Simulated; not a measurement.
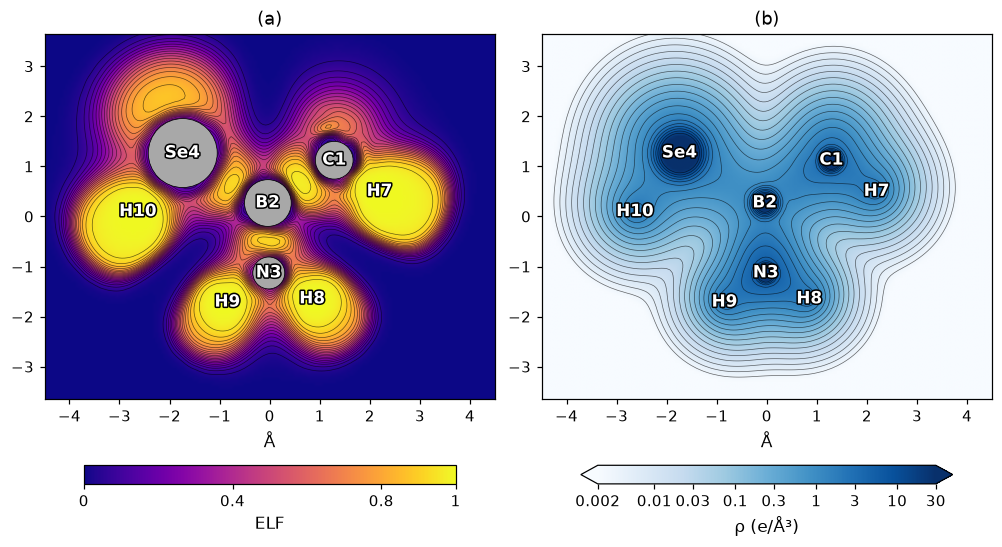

*CH6BNSe (SMILES CB(N)[SeH]). (a) ELF; (b) electron density on the plane of atoms B2, C1 and H7. Grey discs cover the atomic cores in the ELF map.*

Geometry: PBE0-D3(BJ)/def2-SVP.

Method: isolated molecule in a Gaussian basis; Kohn-Sham density functional theory, functional PBE0.

| atom | x (Å) | y (Å) | z (Å) |
| --- | --- | --- | --- |
| C | -2.4997 | -1.4879 | -2.3336 |
| B | -0.9913 | -1.0355 | -2.4172 |
| N | -0.6188 | 0.3108 | -2.4095 |
| Se | 0.3594 | -2.4669 | -2.5335 |
| H | -2.7806 | -2.0884 | -3.2140 |
| H | -2.6713 | -2.1270 | -1.4523 |
| H | -3.1938 | -0.6351 | -2.2718 |
| H | -1.3066 | 1.0508 | -2.3500 |
| H | 0.3343 | 0.6426 | -2.4613 |
| H | 1.5403 | -1.5907 | -2.5868 |

What does the map show?

Answer. Atoms in the plane: C, B, N, Se and H. B–N (1.40 Å): the density is about 2 e/Å³ at the midpoint; the ELF peaks at about 0.90 between the atoms, as expected for a polar covalent bond. C–B (1.58 Å): ρ at the midpoint is about 1.4 e/Å³; the ELF peaks at about 1 between the atoms, as expected for a covalent bond. B–Se (1.97 Å): ρ is about 0.99 e/Å³ halfway, with its minimum of 0.88 e/Å³ about 0.7 Å from B; the ELF peaks at about 0.90 between the atoms; a shared electron pair. N–H (1.01 Å): the density is about 2.9 e/Å³ at the midpoint; the ELF climbs to about 1 towards the hydrogen, as it does in any bond to H (a covalent bond by its length). C–H (1.10 Å): ρ at the midpoint is about 1.9 e/Å³; the ELF climbs to about 1 towards the hydrogen; an ordinary covalent bond to hydrogen. The ELF also peaks beside Se4, away from the bonds: lone-pair regions.

Run time: the run behind this (10 atoms in its input) took 8.7 s (wall time) on 2 threads of Arm Neoverse V1. Launch command: `dft run input.yaml --threads 2 --pin off --max-ram 4350MiB --events-out events.jsonl --progress --plain --runs-dir runs`. The host was shared, and the program was a development build.
